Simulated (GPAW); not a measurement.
# Eigenchannels: Mg chain with a B atom on top of one atom

The transmission of a Mg chain with a B atom on top of one atom is taken apart here into eigenchannels, independent ways through the junction (PBE in GPAW, DZP basis). They are numbered by size at each energy, so that one number can stand for different waves at different energies. The atoms stand where they were built, without relaxation. Both spins are treated alike.

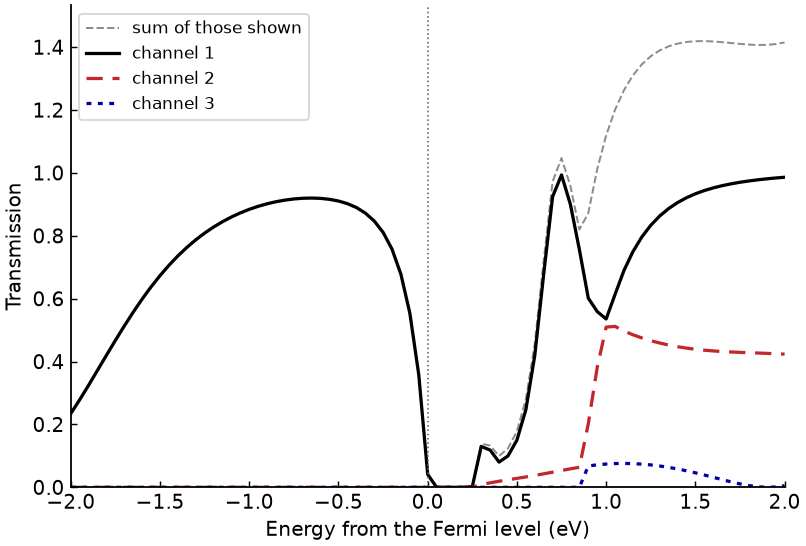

At the Fermi level channel 1, channel 2 and channel 3 pass 0.04, 0.00 and 0.00 of an electron wave for each spin; at low temperature practically all the current takes one of them. In this window channel 2 passes more than a tenth only from 0.90 eV on. The leads are straight, evenly spaced chains, which a free chain of such atoms needn't be.

Values given without a source come from calculations.

Cost of the run (GPAW, transmission, PBE, LCAO, Mg11B, 12 atoms, k-mesh 1×1×3, basis dzp, transverse mesh 1×1): 37 s of wall time on 1 thread of Arm Neoverse V2, shared host.
